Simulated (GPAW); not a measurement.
# Where the electrons go in LiO₂

LiO₂ in the cubic space group Fm3̄m, with a = 4.674 Å. Plotted is the density by PBE in GPAW (a 550 eV cutoff and 7 × 7 × 7 k-points) minus the superposed densities of free spherical atoms, in a plane that holds the shortest O–Li distance. The geometry is the one relaxed with PBE. Green marks more electrons than in the free atoms, pink fewer; grey discs hide the 0.65 Å about each nucleus in or near the plane.

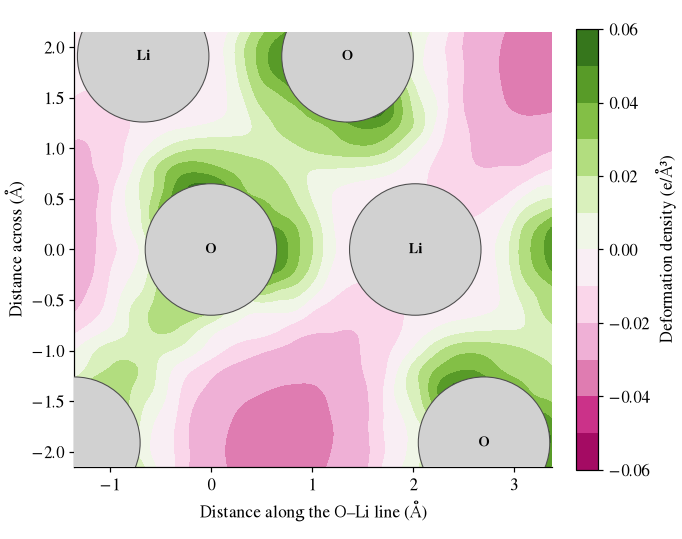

O and Li are 2.02 Å apart. Halfway between them the deformation density is 0.021 e/Å³. Hardly any density gathers halfway, as is usual where the bonding is mostly ionic. Summed over the region nearest to each atom, the charges are O −0.03 e and Li +0.06 e (positive: electrons lost). Charges counted in this way are much smaller than oxidation numbers. The run says nothing on whether this crystal structure is the stable one.

Values given without a source come from calculations.

Measured cost: 3.7 s on 4 MPI ranks of Arm Neoverse V2, shared host (GPAW, SCF and density, PBE, LiO2, 3 atoms, k-mesh 7×7×7, cutoff 550 eV).
